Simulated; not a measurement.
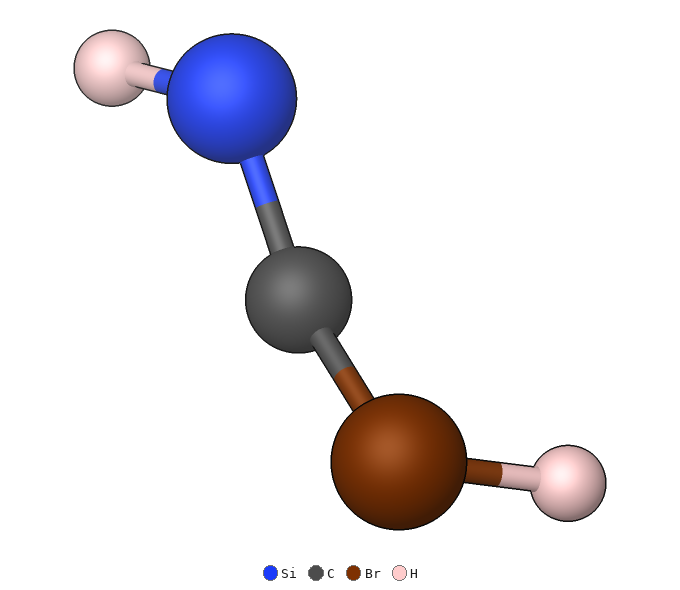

Charge +1, singlet. Computed geometry: PBE0-D4/def2-TZVP optimisation. No frequency run is at hand to confirm it as a minimum. Method: RKS PBE0-D4/def2-TZVPP.

> Give the HOMO–LUMO gap at this level.

4.18 eV.

> Give the HOMO energy (Kohn–Sham orbital) at this level.

−12.67 eV.

Timing: the PBE0-D4/def2-TZVPP run behind this (5 atoms in its input) took 2.2 s of wall time on 2 threads of Arm Neoverse V1. The host was shared, and the program was a development build.
